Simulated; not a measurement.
KC32 (slab)

```
C K
1.0
     9.84000    0.00000    0.00000
    -4.92000    8.52169    0.00000
     0.00000    0.00000   20.00000
C K
32 1
Direct
  0.00000 0.00000 0.50000
  0.08312 0.16666 0.49978
  0.00000 0.25020 0.50003
  0.08331 0.41683 0.50004
  0.00020 0.50026 0.50021
  0.08349 0.66685 0.50023
  0.00020 0.75014 0.50020
  0.08331 0.91669 0.50001
  0.24997 0.99981 0.49979
  0.33328 0.16643 0.49895
  0.24974 0.24997 0.49895
  0.33329 0.41705 0.49896
  0.24998 0.50036 0.49980
  0.33351 0.66703 0.50004
  0.25008 0.75014 0.50021
  0.33351 0.91669 0.50004
  0.50014 0.00000 0.50004
  0.58368 0.16666 0.49980
  0.50037 0.24997 0.49896
  0.58391 0.41705 0.49897
  0.50037 0.50060 0.49897
  0.58368 0.66721 0.49980
  0.50014 0.75034 0.50004
  0.58357 0.91689 0.50021
  0.75016 0.00018 0.50022
  0.83345 0.16677 0.50020
  0.75034 0.25020 0.50004
  0.83365 0.41682 0.50004
  0.75053 0.50036 0.49981
  0.83365 0.66703 0.50003
  0.75034 0.75034 0.50003
  0.83345 0.91689 0.50018
  0.41667 0.33333 0.63380
```

Computed without spin polarisation.

The calculation used DFT PBE, scalar-relativistic, plane waves, PAW.

### What can the converged valence pseudo-density and electron localisation function tell about the bonding?

C–C (1.42 Å): ρ at the midpoint is about 2 e/Å³; the ELF peaks at about 0.95 between the atoms.
K–C (3.05 Å): the density is about 0.08 e/Å³ at the midpoint; the ELF is about 0.05 at the midpoint; no localised pair shows between them.

### Does the calculation give a band gap?

It is metallic or semimetallic at this level of theory: no gap opens.

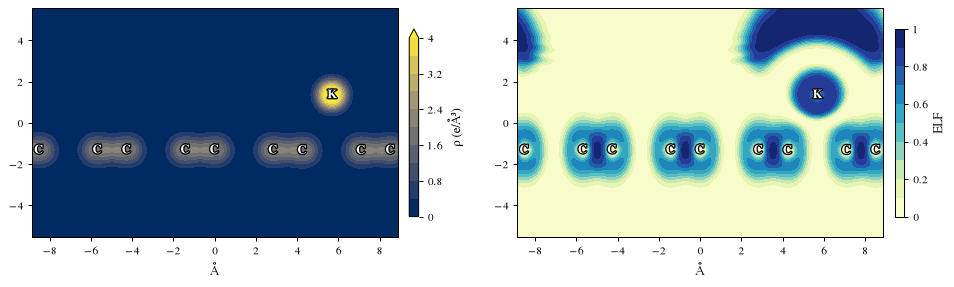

Computed valence pseudo-density and electron localisation function on the (110) plane of the calculation cell, a cut from vacuum to vacuum, in this order. 

The density is the valence pseudo-density of a PAW calculation; it isn't the true density close to the nuclei.

The PBE relaxation behind this (33 atoms in its input) needed 56 s on 8 threads of AMD EPYC 7R43 (Zen 3), with a peak memory of 4.2 GiB. Launch command: `dft run input.yaml --threads 8 --pin off --max-ram 15360MiB --backend cpu --events-out ev --progress --plain --runs-dir out`. The host was shared, and the program was a development build.
